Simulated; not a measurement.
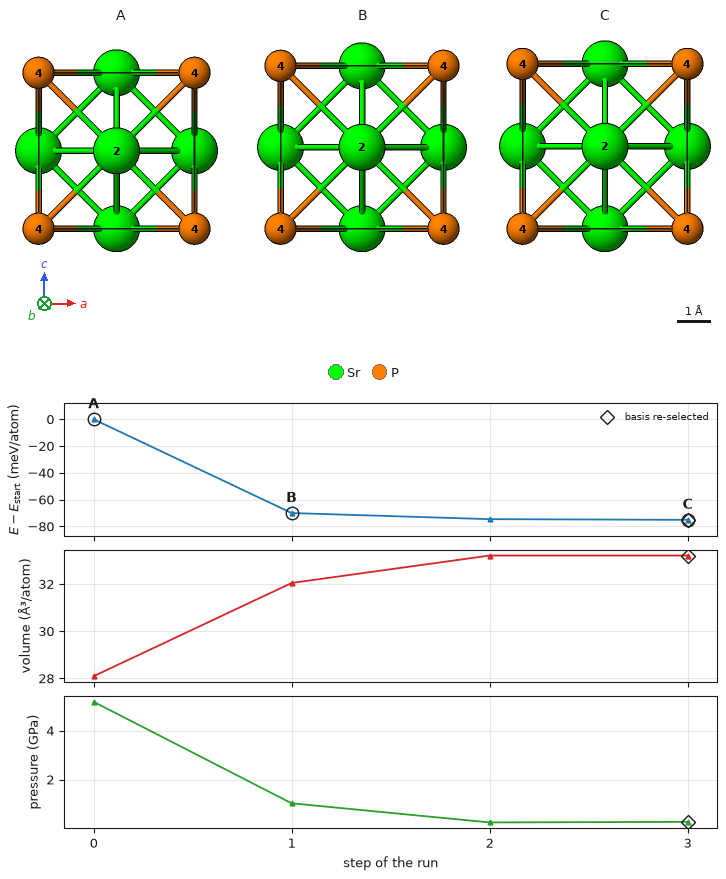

Frames of a relaxation of crystalline Sr3P (built on the Cu3Au (L1_2)_221 type) (coarse preliminary run), marked on the history of the run. A ball-and-stick model of the cell of the calculation, seen along the b axis.

Case: Cu3Au (L1_2) type (Pm-3m, No. 221).

The calculation used DFT PBE, scalar-relativistic, plane waves, PAW. Set-up: plane-wave cutoff 420 eV; k-point mesh 4 × 4 × 4; occupations gaussian; smearing width 0.1 eV; no spin polarisation; cell and atoms relaxed; force threshold 0.04 eV/Å; at most 70 steps.

**Describe the path.**

No atom moves by more than 0.005 Å relative to the cell. Cell: a = b = c 4.826 → 5.102 Å (+5.7 %). Volume +18.2 %. Among the contacts that change: P–Sr 3.412 → 3.608 Å, Sr–Sr 3.412 → 3.608 Å. The space group stays Pm-3m (No. 221). After 2 accepted moves (3 points after the start) the energy has fallen by 75.0 meV per atom. All forces vanish by symmetry, so only the cell relaxes. The pressure goes from 5.18 to 0.27 GPa. The SCF was repeated once at an unchanged geometry on a basis and grid sized afresh for the cell, which shifted the energy by 0.5 meV per atom at most. The run took 9 s on 1 thread of Arm Neoverse V1, with other jobs on the host, peak memory 0.34 GiB. From step 0 to 1: volume +14.1 %, energy −70.0 meV per atom. From step 1 to 3: volume +3.6 %, energy −5.1 meV per atom.

```
step  E − E(0), meV/atom  pressure, GPa  volume, Å³/atom                      note
   0                0.00           5.18           28.096                          
   1              -69.98           1.03           32.048                          
   2              -74.53           0.25           33.211                          
   3              -75.04           0.27           33.211  same geometry, new basis
```
